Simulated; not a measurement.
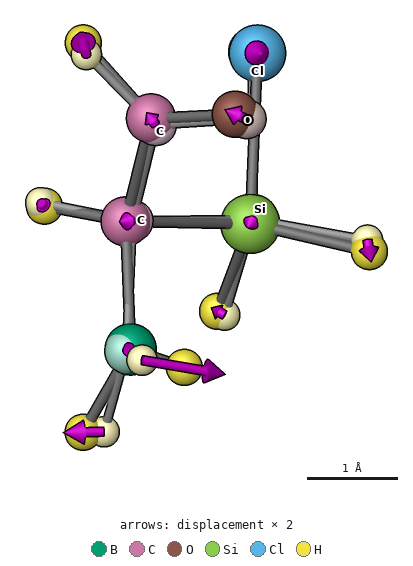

This is a relaxation of C₂H₆BClOSi (coarse preliminary run). The starting structure is drawn faded, the final one solid; purple arrows show the displacements, 2 times their true length. The two geometries are superimposed by the best rigid fit.

Style: ball-and-stick. Shown from a free direction.

The start comes from a force field.

Level of theory: RKS PBE-D4/def2-SVP.

Input
```yaml
crystal:
  periodic: [false, false, false]
  atoms:
    - {symbol: B, position_ang: [0.098800, -1.365400, 1.052100]}
    - {symbol: C, position_ang: [0.049100, 0.169000, 0.479200]}
    - {symbol: C, position_ang: [1.407400, 0.613900, 0.093800]}
    - {symbol: O, position_ang: [2.146200, 0.048200, -0.770000]}
    - {symbol: Si, position_ang: [-1.101200, 0.291900, -1.008300]}
    - {symbol: Cl, position_ang: [-1.180900, 2.298800, -1.658100]}
    - {symbol: H, position_ang: [1.072800, -1.954400, 1.085600]}
    - {symbol: H, position_ang: [-0.917300, -1.783600, 1.425200]}
    - {symbol: H, position_ang: [-0.329100, 0.856400, 1.320900]}
    - {symbol: H, position_ang: [1.892500, 1.456900, 0.645100]}
    - {symbol: H, position_ang: [-2.462100, -0.130100, -0.570800]}
    - {symbol: H, position_ang: [-0.599300, -0.556800, -2.060900]}
basis:
  gaussian: {orbitals: def2-SVP}
hamiltonian: {xc: pbe, dispersion: d4}
relax: {f_tol: 0.03, max_steps: 200}
```

Command:
```bash
dft run in.yaml --threads 4 --pin off --events-out ev --progress --plain --max-ram 10444MiB
```

Which element moves most?

Hydrogen: up to 0.50 Å, against 0.21 Å for chlorine.

What happened in the run?

Over 10 geometry steps the energy falls by 10.7 kcal/mol. Largest force component: 3.1 eV/Å at the start, 0.025 eV/Å at the end. The atom that moves furthest after the best rigid fit is H7 (0.50 Å). By element the largest moves are H 0.50 Å, Cl 0.21 Å, O 0.14 Å, C 0.11 Å, Si 0.09 Å, B 0.08 Å. Some distances before and after: B1–C2 1.639 → 1.556 Å, B1–H7 1.139 → 1.213 Å, B1–H8 1.160 → 1.217 Å, C3–O4 1.270 → 1.214 Å. Bond angles that change, for instance: Si5–C2–H9 109.7° → 101.7°, B1–C2–Si5 110.8° → 103.3°, O4–C3–H10 114.8° → 121.4°. Among other motions, groups turn about B1–C2 by about 25°.

Time and hardware: the run behind this (12 atoms in its input) took 22 s of wall time on 4 threads of Arm Neoverse V1. The host was shared, so the time is rough. The program was a development build.
